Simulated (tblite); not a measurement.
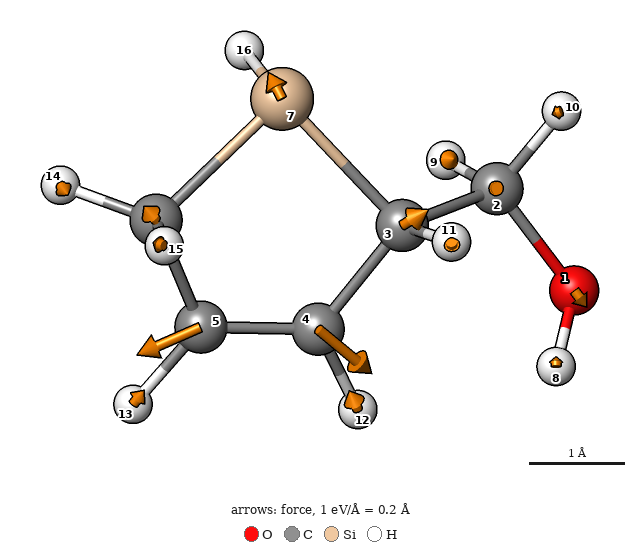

Starting geometry of C5H9OSi (multiplicity 2) with the computed forces as orange arrows. Style: ball-and-stick. Shown at a tilt.

Method: GFN2-xTB geometry optimisation, gas phase (tblite). 

What follows when this structure is relaxed?

It isn't relaxed: the largest force vector, on a C atom, is 4.24 eV/Å. The final displacements have little in common with the starting forces (cosine between the two patterns 0.07). The atom that moves furthest after the best rigid fit is an H atom (1.24 Å). Largest moves by element: H 1.24 Å, C 0.44 Å, Si 0.42 Å, O 0.19 Å. Near-neighbour distances that change, for instance: C–H 1.140 → 1.083 Å, C–Si 1.864 → 1.918 Å, C–C 1.458 → 1.502 Å, C–C 1.280 → 1.323 Å. Bond angles that change, for instance: C–Si–H 105.0° → 114.3°, Si–C–H 106.1° → 114.9°, C–Si–H 105.8° → 114.2°. Among other motions, torsion angles change about C–O by about 60°. After 126 geometry steps the energy has fallen by 57.9 kJ/mol.

Time and hardware: the GFN2-xTB geometry optimisation behind this (16 atoms in its input) took 0.7 s of wall time on one thread of Arm Neoverse V2, with a peak memory of 0.18 GiB. The host was shared with other jobs, which can slow a run.
